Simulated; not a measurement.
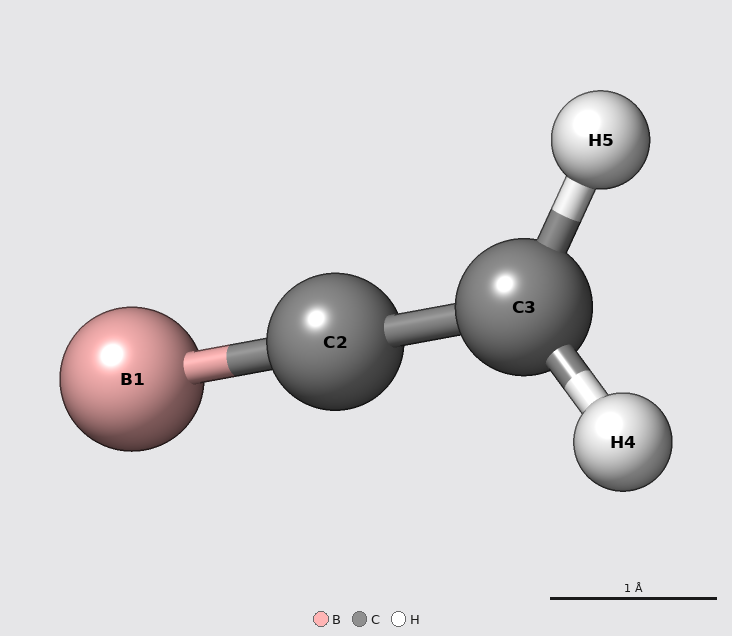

State: charge −1, singlet. The computed structure is the end point of a PBE-D4/def2-SVPD optimisation. No frequency run is at hand to confirm it as a minimum.

Which atoms are bonded, and how long are the bonds?

```csv
bond,length (Å)
B1–C2,1.441
C2–C3,1.335
C3–H4,1.119
C3–H5,1.119
```

The run behind this (5 atoms in its input) needed 6 s of wall time on 2 threads of Arm Neoverse V1. The host was shared with other jobs. The program was a development build.
